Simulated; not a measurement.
**C monolayer: modes against uniaxial strain along a, the zigzag direction, with the width clamped**

Aim: how do the optical modes of C monolayer shift and split under this strain?

Program: an electronic-structure code. Level of theory: DFT PBEsol, scalar-relativistic, plane waves, PAW; PAW set soft_1. Results are calculated unless marked as measured.

### Step 1. Starting point

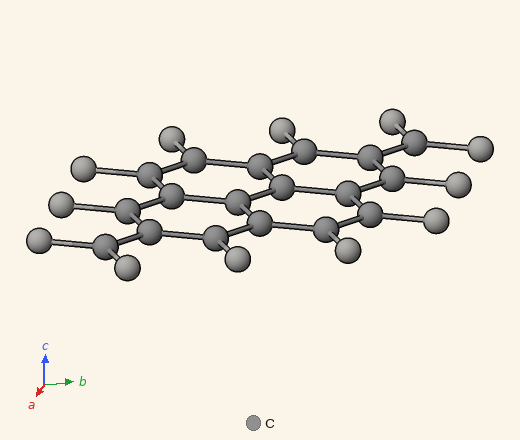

The cell as given, slightly off an axis (carbon grey). 3×3×1 cells are drawn. Some periodic images of atoms are drawn too.

The cell holds 2 atoms: 2 C. Its edges and angles: a = 2.460 Å, b = 2.460 Å, c = 23.800 Å, α = 90.0°, β = 90.0°, γ = 120.0°. Vacuum lies along c. The height across the vacuum is the one that the program set for its solve, not the one typed.

Structure file:

```cif
data_structure
_symmetry_space_group_name_H-M 'P 1'
_symmetry_Int_Tables_number 1
_cell_length_a 2.4600
_cell_length_b 2.4600
_cell_length_c 23.8000
_cell_angle_alpha 90.000
_cell_angle_beta 90.000
_cell_angle_gamma 120.000
_cell_volume 124.73
loop_
_atom_site_label
_atom_site_type_symbol
_atom_site_fract_x
_atom_site_fract_y
_atom_site_fract_z
_atom_site_occupancy
C1 C 0.33333 0.66667 0.42017 1
C2 C 0.66667 0.33333 0.42017 1
```

### Step 2. Bringing the structure to rest

Harmonic phonons are second derivatives at a point where the forces vanish, and they are wanted at zero stress, so atoms and cell are relaxed first. The program lengthens the typed cell of 20.0 Å along the normal to 23.8 Å, as its cut-off of the electrostatics needs, and moves no atom.

Contents of input.yaml:

```yaml
crystal:
  lattice:
    - [2.46, 0.0, 0.0]
    - [-1.23, 2.13042, 0.0]
    - [0.0, 0.0, 20.0]
  atoms:
    - { symbol: C, position: [0.333333, 0.666667, 0.5] }
    - { symbol: C, position: [0.666667, 0.333333, 0.5] }
  periodic: [true, true, false]
kpoints:
  mp_grid: { grid: [21, 21, 1] }
hamiltonian:
  xc: pbesol
  pseudopotentials: { kind: paw, paw: { folder: soft_1 }, xc_functional: pbe }
scf:
  occupations: { method: gaussian, width: 0.1 }
output:
  forces: true
  stress: true
  eigenvalues: true
  write_density: true
  write_potential: true
  elf: true
  volumetric_format: npy
relax:
  adjacent_minimum: "off"
  f_tol: 0.005
  max_steps: 80
  cell: { stress_2d_tol: 0.02 }
```

Run with:

```bash
$ dft run input.yaml --threads 4 --pin off --max-ram 16384MiB --backend cpu --events-out ev --progress --plain --runs-dir out
```

Numbers of over 12 decimals in the logs are rounded to 6 here.

Log:

```text
Warning: crystal.periodic: the lattice vector that does not repeat stood 0.000° off the slab's normal, 20.000 Å along it as the deck builds it. The run solves the slab on a vector along the normal, 23.800 Å long, with every atom where it was (on the deck's vector they left 20.00 Å outside them, and the widest stretch free of ions among them is 0.00 Å). A fractional position that the run reports is one of the run's ce [...]
Warning: the atoms were moved onto the symmetric positions of the space group found under crystal.symmetry.tolerance 1.0e-5 (fractional; no operation is sought that the atoms, as they stand in a round, miss by more than twice it, and no atom is moved by as much as it), and the run uses the moved positions. Before a round's move an operation carried an atom to 2.46e-6 Å from where it should land, the largest such dist [...]
crystal.periodic: the lattice vector that does not repeat stood 0.000° off the slab's normal, 20.000 Å along it as the deck builds it. The run solves the slab on a vector along the normal, 23.800 Å long, with every atom where it was (on the deck's vector they left 20.00 Å outside them, and the widest stretch free of ions among them is 0.00 Å). A fractional position that the run reports is one of the run's cell, which [...]
Engine: dft, aarch64-unknown-linux-gnu
Pseudopotentials: kind: paw
Pseudopotential: C, paw, valence charge 4, recommended cutoff 420 eV (normal), soft_1/C.paw
Functional definition: PBEsol
  exchange = pbesol_x
  correlation = pbesol_c
Crystal: 2 atoms, lattice volume = 124.732 Å³
Basis set: ecut = 420 eV, 2353 PW (Γ), exchange–correlation on 36×36×320 points (8 copies of the dense FFT grid, shifted against one another)
Bands: 8, of which v1, the nominal top of the filled ones, is band 4 counted from 1 (3 counted from 0)
Symmetry: 24 space group operations
Space group: P6/mmm (ITA 191), of the structure as read, at distance tolerance 5.0e-5 Å
k-points: 48 of 441
Non-local potential: C, projectors of the file, l = 0: 2, l = 1: 2, l = 2: 1
PAW form: soft (Blöchl's): semilocal exchange-correlation on the pseudo side does not see the compensation charge
PAW frozen core: C, regenerated for the run's functional, and the local potential with it (the file was generated under x = pbe(κ = 0.804, μ = 0.219515), c = pbe(β = 0.066725))
PAW one-centre angular grid: C, 110 points (default); XC on 64 Gauss nodes
Initial density: superposition of atomic densities (neutral atoms: chi_scale 0, normalization atom)
Initial wavefunctions: pseudopotential atomic-orbital guess
Functional: x = pbesol(κ = 0.804, μ = 0.123457), c = pbesol(β = 0.046)
SCF iter   1: F=—  HF=-494.531174 eV  |F-HF|=—  |Δ(HF+E_count)|=         —  Δρ=4.79e-2  dr2=2.59e0  ethr=3.10e-3  ⟨swp⟩=8.8  Hψ=4137  notcnv=0
preconditioner: auto → LDOS  [metal: Δε(μ)=0.000 eV  Ē_g=18.642 eV  σ=0.100 eV  W_gap=0.00  n_scr=12 (ndim 8)  ℏωp=9.4 eV  f_vac=0.800  D(μ)=0.10/eV (n_scr^D=2)  β→1.0]
SCF iter   2: F=—  HF=-493.557545 eV  |F-HF|=—  |Δ(HF+E_count)|=   9.74e-1  Δρ=1.70e-2  dr2=3.91e-1  ethr=3.10e-3  ⟨swp⟩=4.2  Hψ=1583  notcnv=0
SCF iter   3: F=—  HF=-493.378487 eV  |F-HF|=—  |Δ(HF+E_count)|=   1.79e-1  Δρ=9.10e-4  dr2=1.00e-3  ethr=3.10e-3  ⟨swp⟩=3.4  Hψ=1275  notcnv=0
SCF iter   4: F=—  HF=-493.377543 eV  |F-HF|=—  |Δ(HF+E_count)|=   9.45e-4  Δρ=7.60e-5  dr2=3.48e-6  ethr=1.25e-5  ⟨swp⟩=3.5  Hψ=993  notcnv=0
SCF iter   5: F=—  HF=-493.377554 eV  |F-HF|=—  |Δ(HF+E_count)|=   1.15e-5  Δρ=9.98e-6  dr2=1.15e-7  ethr=1.25e-9  ⟨swp⟩=20.8  Hψ=5294  notcnv=0
iter 6 did not close the SCF: its close was put off until two iterations running show no level that it waits for move by more than its bar (scf_convergence_deferred on its scf_iter line)
SCF iter   6: F=-493.377554 eV  HF=-493.377554 eV  |F-HF|=2.17e-9  |Δ(HF+E_count)|=   3.02e-7  Δρ=6.14e-7  dr2=2.65e-10  ethr=1.25e-9  ⟨swp⟩=14.3  Hψ=3369  notcnv=0
SCF iter   7: F=-493.377554 eV  HF=-493.377554 eV  |F-HF|=2.15e-11  |Δ(HF+E_count)|=   2.20e-9  Δρ=9.11e-8  dr2=1.58e-11  ethr=3.31e-12  ⟨swp⟩=7.2  Hψ=2398  notcnv=0
SCF 1 converged in 7 iterations: F = -493.377554 eV  dr2 = 1.58e-11
  greatest PAW one-centre occupation: 0.672 electrons in one spin orbital (limit 2), on the C atom at site 1 (counted from 0), in its partial waves of l = 0
relax step   1: F+E_penalty+E_count = -493.37755435 eV  Δ(F+E_penalty+E_count) = +0.000e0 eV  max|allowed force component| = 5.736e-16 eV/Å  Δτ_max = 0.0000 Å  P = -0.231 N/m  Ω = 124.732 Å³  fix = [c, alpha, beta]  reactions: c -0.000 N/m  (7 SCF iters, dr2 threshold 1.00e-7 eV, accepted)
Crystal: 2 atoms, lattice volume = 124.647 Å³
Initial density: handed on by an earlier stage of this run
Initial wavefunctions: those handed on with the density
iter 1 solved again at ethr=1.19e-7 eV; its pass at ethr=3.10e-3 eV (dr2=9.55e-6 eV) is discarded
SCF iter   1: F=—  HF=-493.377614 eV  |F-HF|=—  |Δ(HF+E_count)|=         —  Δρ=8.27e-5  dr2=9.59e-6  ethr=1.19e-7  ⟨swp⟩=2.5  Hψ=2788  notcnv=0
preconditioner: auto → LDOS  [metal: Δε(μ)=0.000 eV  Ē_g=16.321 eV  σ=0.100 eV  W_gap=0.00  n_scr=12 (ndim 8)  ℏωp=9.4 eV  f_vac=0.822  D(μ)=0.10/eV (n_scr^D=2)  β→1.0]
SCF iter   2: F=—  HF=-493.377615 eV  |F-HF|=—  |Δ(HF+E_count)|=   1.49e-6  Δρ=3.41e-5  dr2=1.59e-6  ethr=1.19e-7  ⟨swp⟩=2.3  Hψ=595  notcnv=0
iter 3 did not close the SCF: its close was put off until two iterations running show no level that it waits for move by more than its bar (scf_convergence_deferred on its scf_iter line)
SCF iter   3: F=-493.377615 eV  HF=-493.377615 eV  |F-HF|=1.34e-8  |Δ(HF+E_count)|=   5.11e-7  Δρ=1.24e-6  dr2=1.56e-9  ethr=1.67e-9  ⟨swp⟩=13.8  Hψ=4135  notcnv=0
iter 4 did not close the SCF: its close was put off until two iterations running show no level that it waits for move by more than its bar (scf_convergence_deferred on its scf_iter line)
SCF iter   4: F=-493.377615 eV  HF=-493.377615 eV  |F-HF|=5.14e-11  |Δ(HF+E_count)|=   1.37e-8  Δρ=6.82e-8  dr2=1.92e-12  ethr=1.95e-11  ⟨swp⟩=8.4  Hψ=2750  notcnv=0
SCF iter   5: F=-493.377615 eV  HF=-493.377615 eV  |F-HF|=1.36e-12  |Δ(HF+E_count)|=  4.84e-11  Δρ=3.19e-9  dr2=1.34e-14  ethr=1.00e-12  ⟨swp⟩=6.0  Hψ=2013  notcnv=0
SCF 2 converged in 5 iterations: F = -493.377615 eV  dr2 = 1.34e-14
  greatest PAW one-centre occupation: 0.673 electrons in one spin orbital (limit 2), on the C atom at site 1 (counted from 0), in its partial waves of l = 0
relax step   2: F+E_penalty+E_count = -493.37761464 eV  Δ(F+E_penalty+E_count) = -6.030e-5 eV  max|allowed force component| = 2.961e-16 eV/Å  Δτ_max = 0.0000 Å  P = -0.086 N/m  Ω = 124.647 Å³  energy of the carried Pulay correction = +2.486e-5 eV  fix = [c, alpha, beta]  reactions: c -0.000 N/m  (5 SCF iters, dr2 threshold 1.34e-7 eV, accepted)
Crystal: 2 atoms, lattice volume = 124.596 Å³
iter 1 solved again at ethr=4.23e-8 eV; its pass at ethr=3.10e-3 eV (dr2=3.38e-6 eV) is discarded
SCF iter   1: F=—  HF=-493.377631 eV  |F-HF|=—  |Δ(HF+E_count)|=         —  Δρ=4.93e-5  dr2=3.41e-6  ethr=4.23e-8  ⟨swp⟩=2.5  Hψ=2804  notcnv=0
preconditioner: auto → LDOS  [metal: Δε(μ)=0.000 eV  Ē_g=16.322 eV  σ=0.100 eV  W_gap=0.00  n_scr=12 (ndim 8)  ℏωp=9.4 eV  f_vac=0.822  D(μ)=0.10/eV (n_scr^D=2)  β→1.0]
SCF iter   2: F=—  HF=-493.377635 eV  |F-HF|=—  |Δ(HF+E_count)|=   3.90e-6  Δρ=2.03e-5  dr2=5.65e-7  ethr=4.23e-8  ⟨swp⟩=2.3  Hψ=592  notcnv=0
iter 3 did not close the SCF: its close was put off until two iterations running show no level that it waits for move by more than its bar (scf_convergence_deferred on its scf_iter line)
SCF iter   3: F=-493.377635 eV  HF=-493.377635 eV  |F-HF|=6.98e-9  |Δ(HF+E_count)|=   1.48e-7  Δρ=7.45e-7  dr2=5.56e-10  ethr=2.33e-10  ⟨swp⟩=12.5  Hψ=3904  notcnv=0
iter 4 did not close the SCF: its close was put off until two iterations running show no level that it waits for move by more than its bar (scf_convergence_deferred on its scf_iter line)
SCF iter   4: F=-493.377635 eV  HF=-493.377635 eV  |F-HF|=2.38e-11  |Δ(HF+E_count)|=   7.08e-9  Δρ=4.05e-8  dr2=7.14e-13  ethr=6.95e-12  ⟨swp⟩=7.9  Hψ=2740  notcnv=0
iter 5 did not close the SCF: its close was put off until two iterations running show no level that it waits for move by more than its bar (scf_convergence_deferred on its scf_iter line)
SCF iter   5: F=-493.377635 eV  HF=-493.377635 eV  |F-HF|=1.36e-12  |Δ(HF+E_count)|=  2.29e-11  Δρ=2.00e-9  dr2=5.41e-15  ethr=1.00e-12  ⟨swp⟩=5.9  Hψ=1985  notcnv=0
SCF iter   6: F=-493.377635 eV  HF=-493.377635 eV  |F-HF|=1.02e-12  |Δ(HF+E_count)|=    0.00e0  Δρ=1.95e-10  dr2=4.36e-17  ethr=1.00e-12  ⟨swp⟩=4.0  Hψ=1490  notcnv=0
SCF 3 converged in 6 iterations: F = -493.377635 eV  dr2 = 4.36e-17
relax step   3: F+E_penalty+E_count = -493.37763514 eV  Δ(F+E_penalty+E_count) = -2.050e-5 eV  max|allowed force component| = 5.366e-16 eV/Å  Δτ_max = 0.0000 Å  P = +0.000 N/m  Ω = 124.596 Å³  energy of the carried Pulay correction = +3.964e-5 eV  fix = [c, alpha, beta]  reactions: c +0.000 N/m  (6 SCF iters, accepted)
Initial wavefunctions: pseudopotential atomic-orbital guess (no wavefunctions were taken with the density)
iter 1 solved again at ethr=2.71e-7 eV; its pass at ethr=3.10e-3 eV (dr2=2.17e-5 eV) is discarded
SCF iter   1: F=—  HF=-493.377583 eV  |F-HF|=—  |Δ(HF+E_count)|=         —  Δρ=2.12e-6  dr2=6.45e-10  ethr=2.71e-7  ⟨swp⟩=5.2  Hψ=5309  notcnv=0
eigensolver tolerance schedule: the retry pair's looser diagonalisation over-reported the residual by 33673.56 of it (diagonalisation noise at an unbounded share of the residual, at the tolerance the schedule requests for it); recorded, not acted on — ethr = c·dr2/N_el stays at c = 1.0e-1
preconditioner: auto → LDOS  [metal: Δε(μ)=0.000 eV  Ē_g=16.319 eV  σ=0.100 eV  W_gap=0.00  n_scr=12 (ndim 8)  ℏωp=9.4 eV  f_vac=0.822  D(μ)=0.10/eV (n_scr^D=2)  β→1.0]
SCF iter   2: F=—  HF=-493.377587 eV  |F-HF|=—  |Δ(HF+E_count)|=   4.18e-6  Δρ=2.68e-7  dr2=2.88e-11  ethr=8.06e-12  ⟨swp⟩=5.0  Hψ=1025  notcnv=0
SCF iter   3: F=-493.377587 eV  HF=-493.377587 eV  |F-HF|=1.48e-11  |Δ(HF+E_count)|=  4.49e-12  Δρ=3.39e-8  dr2=1.04e-12  ethr=1.00e-12  ⟨swp⟩=13.5  Hψ=3033  notcnv=0
SCF 4 converged in 3 iterations: F = -493.377587 eV  dr2 = 1.04e-12
relax step   4: F+E_penalty+E_count = -493.37758700 eV  Δ(F+E_penalty+E_count) = +4.814e-5 eV  max|allowed force component| = 4.996e-16 eV/Å  Δτ_max = 0.0000 Å  P = -0.001 N/m  Ω = 124.596 Å³  fix = [c, alpha, beta]  reactions: c -0.000 N/m  stress off target by 1.39e-3 N/m on what of the cell is left free  SCF on the basis re-selected at this cell (its energy is not comparable with the rows above)  (3 SCF iters)
basis re-selected at this cell: Δ(F+E_penalty+E_count) = +4.814e-5 eV, ΔP = -0.002 N/m vs the last step (what re-selecting the basis moved, of the pressure what is left beyond the Pulay correction that the steps carried, after the strain that the cell walked since its last selection, with what the two solves' SCF thresholds leave and, on support functions, any second-order correction that the steps lacked; it is no m [...]
WARN: The output density's exchange-correlation potential varies sharply where the density is thin. Do not read a vacuum level from v_tot or v_xc, or from such a field of the output density. On a cell that repeats whose density bears no net charge and no dipole along the vacuum's axis use v_es (v_loc + v_h of the components); under efield.dipole_correction with no amplitude use v_es + v_field, which holds any externa [...]
SCF converged after 3 iterations
Free energy (F): -493.377587 eV
Harris-Foulkes:  -493.377587 eV  (|F-HF|=1.48e-11)
Internal energy: -493.377075 eV  (E = F + TS)
E sigma→0 (E₀):  -493.377331 eV
Entropy (-TS):   -0.000512 eV (-0.256 meV/atom)
Fermi energy:    -4.306091 eV
--- Per-component energies (eV) ---
  E_band       = -107.751596
  E_kinetic    = 176.929998
  E_local      = -6165.491457  (includes V_loc(G=0)·N_el)
  E_nonlocal   = 47.101535
  E_hartree    = 2982.360456
  E_xc         = -93.096548
  E_vxc        = -115.067861  (∫ρ·V_xc dr)
  E_paw        = -192.445649  (= ΣΔE_a)
  E_vpaw       = -15.944788  (= ΣTr[D̂ρ^β])
  E_aug_tail   = 0.000030  (compensation charges beyond the density's cutoff)
  E_ewald      = 2751.222359
  E_core_change = 0.042201  (= ΣΔE_core)
  E_smearing   = -0.000512  (= −TS)
  E_closure    = 0.000000  (closes the sum)
  Σ components = -493.377587   (vs F -493.377587, Δ=0.00e0)
--- Forces (eV/Å), atoms counted from 1 ---
  atom   1  C      0.00000000    -0.00000000    -0.00000000
  atom   2  C      0.00000000     0.00000000     0.00000000
  max |Σ_I F_I| component: 1.48e-16 eV/Å
--- 2D stress c σ (N/m, compression-positive) ---
       -0.001395      -0.000000       0.000000
       -0.000000      -0.001395       0.000000
        0.000000       0.000000       0.000000
  P = ½ c Tr σ = -0.0014 N/m
--- Band table (eV; the first three rows and the last of 48) ---
  k-point 0: bands = ["-23.8651", "-12.0185", "-7.3067", "-7.3067", "-0.9280 (-0.9283°)", "-0.1532 (-0.1727°)", "0.4939", "0.7694"]
  k-point 1: bands = ["-23.8112", "-11.9537", "-7.5276", "-7.4249", "-0.8550 (-0.8553°)", "-0.0789 (-0.0983°)", "0.5687", "0.8439"]
  k-point 2: bands = ["-23.6499", "-11.7598", "-8.1479", "-7.7482", "-0.6361 (-0.6364°)", "0.1438 (0.1248°)", "0.7930", "1.0674"]
  k-point 47: bands = ["-16.8730", "-16.8730", "-14.9821", "-4.3061", "-4.3061", "6.2139", "8.6802", "8.6802"]
  ° read free of the cell's end (the report's vacuum.weakly_bound_levels)
--- Relaxed structure (3 steps of the walk, 3 accepted, 1 SCFs on fresh bases) ---
  F+E_penalty+E_count = -493.37758700 eV   max|allowed force component| = 4.996e-16 eV/Å   (the final SCF, on the basis selected at the relaxed cell)
  cell:  # Å, volume = 124.5962 Å³
    - [2.458661, 0.0, 0.0]
    - [-1.229330, 2.129262, 0.0]
    - [0.0, 0.0, 23.8]
  atoms:
    - { symbol: C, position: [0.333333, 0.666667, 0.420168] }
    - { symbol: C, position: [0.666667, 0.333333, 0.420168] }
```

Run time: 5.5 s. Hardware: 4 threads of Arm Neoverse V1, shared host; peak memory 0.41 GiB.

Little changed from the start: no atom moved by 0.005 Å and no cell edge by 0.1 %.

This step gave:

* gap on the k-mesh: 0 eV
* area per atom: 2.618 Å²

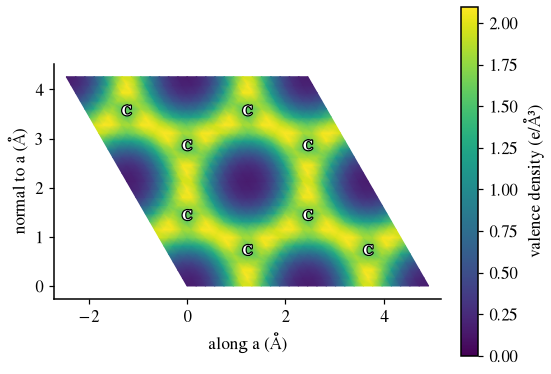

Valence density in the ab plane at fractional z = 0.420, with atoms of C within 0.2 Å of it. It is the smooth field of the valence electrons, not physical close to the nuclei.

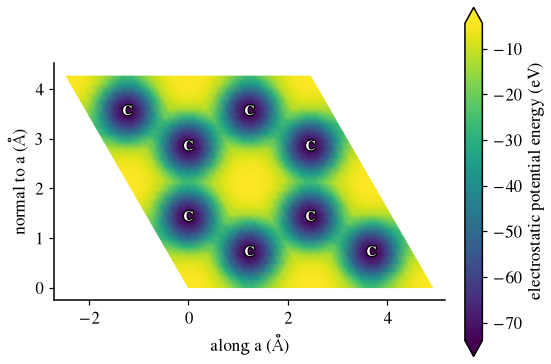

Electrostatic potential energy in the ab plane at fractional z = 0.420, with atoms of C within 0.2 Å of it. With pseudopotentials it is smooth inside the atoms' cores, unlike the true potential.

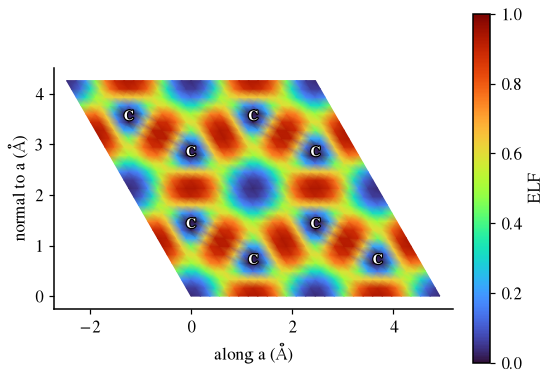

ELF in the ab plane at fractional z = 0.420, with atoms of C within 0.2 Å of it. It is the smooth field of the valence electrons, not physical close to the nuclei.

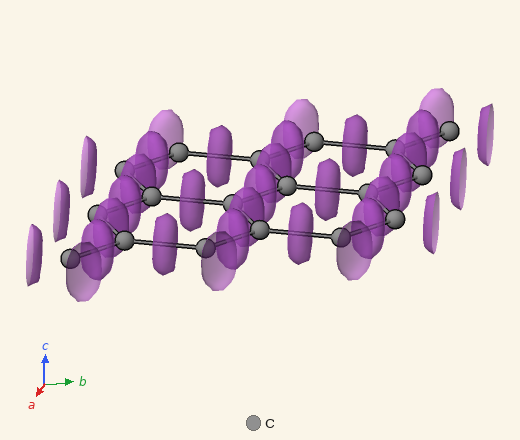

Surface of ELF = 0.85. 3×3×1 cells are drawn.

### Step 3. Tight relaxation

Phonons need small forces and stress, so the relaxation is finished with tight tolerances on 24×24×1 k points.

input.yaml, the sections that differ from step 2:

```yaml
crystal:
  lattice:
    - [2.4586605241, 0.0, 0.0]
    - [-1.229330262, 2.1292624731, 0.0]
    - [0.0, 0.0, 23.8]
  atoms:
    - { symbol: C, position: [0.3333333333, 0.6666666667, 0.4201680672] }
    - { symbol: C, position: [0.6666666667, 0.3333333333, 0.4201680672] }
  periodic: [true, true, false]
kpoints:
  mp_grid: { grid: [24, 24, 1] }
scf:
  occupations: { method: methfessel_paxton, width: 0.2 }
relax:
  adjacent_minimum: "off"
  f_tol: 0.001
  max_steps: 60
  cell: { stress_2d_tol: 0.002 }
# hamiltonian, output: as in step 2
```

Log:

```text
[...]
Crystal: 2 atoms, lattice volume = 124.596 Å³
Basis set: ecut = 420 eV, 2353 PW (Γ), exchange–correlation on 36×36×320 points (8 copies of the dense FFT grid, shifted against one another)
Bands: 8, of which v1, the nominal top of the filled ones, is band 4 counted from 1 (3 counted from 0)
Symmetry: 24 space group operations
[...]
k-points: 61 of 576
[...]
° read free of the cell's end (the report's vacuum.weakly_bound_levels)
--- Relaxed structure (2 steps of the walk, 2 accepted, 1 SCFs on fresh bases) ---
[...]
cell:  # Å, volume = 124.5950 Å³
    - [2.458649, -2.886742302851199e-11, 0.0]
    - [-1.229324, 2.129252, 0.0]
    - [0.0, 0.0, 23.8]
  atoms:
    - { symbol: C, position: [0.333333, 0.666667, 0.420168] }
    - { symbol: C, position: [0.666667, 0.333333, 0.420168] }
[key lines of the parts left out:]
SCF converged after 5 iterations
Free energy (F): -493.377946 eV
Fermi energy:    -4.306066 eV
P = ½ c Tr σ = -0.0012 N/m
```

Wall time 5.1 s (4 threads); peak memory 0.42 GiB.

Little changed from the start: no atom moved by 0.005 Å and no cell edge by 0.1 %.

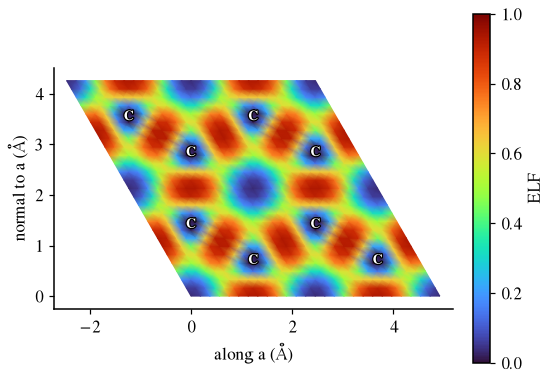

ELF in the ab plane at fractional z = 0.420, with atoms of C within 0.2 Å of it. It is the smooth field of the valence electrons, not physical close to the nuclei.

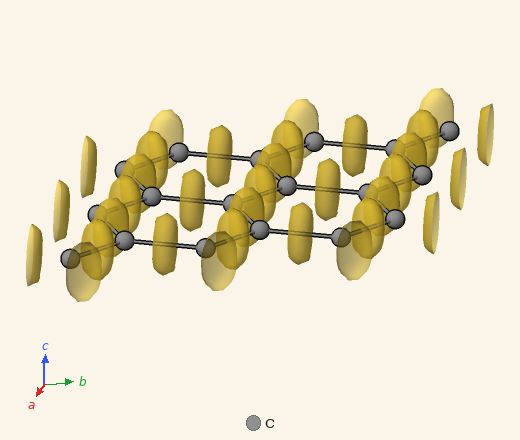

Surface of ELF = 0.85. 3×3×1 cells are drawn.

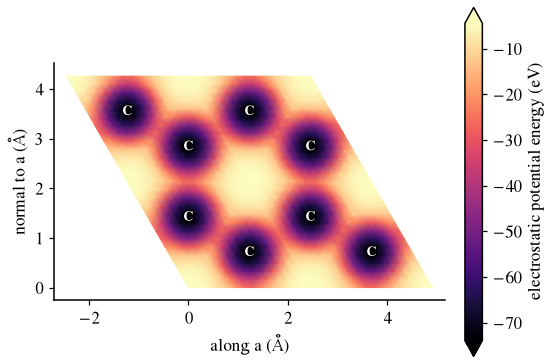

Electrostatic potential energy in the ab plane at fractional z = 0.420, with atoms of C within 0.2 Å of it. With pseudopotentials it is smooth inside the atoms' cores, unlike the true potential.

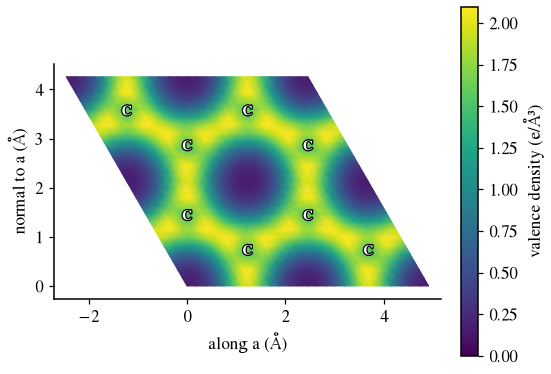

Valence density in the ab plane at fractional z = 0.420, with atoms of C within 0.2 Å of it. It is the smooth field of the valence electrons, not physical close to the nuclei.

The forces vanish by symmetry, within the tolerances set.

(Continued in part 2 of 2.)

[Logs are printed without paths, hosts, clocks, repeated set-up lines and the standing remarks that a program may print on its own settings, such as how far it seeks lower states.]

[Hosts, paths, dates, database ids (printed as entryN), source tags and the programs' standing remarks are cut or masked in the printed files.]
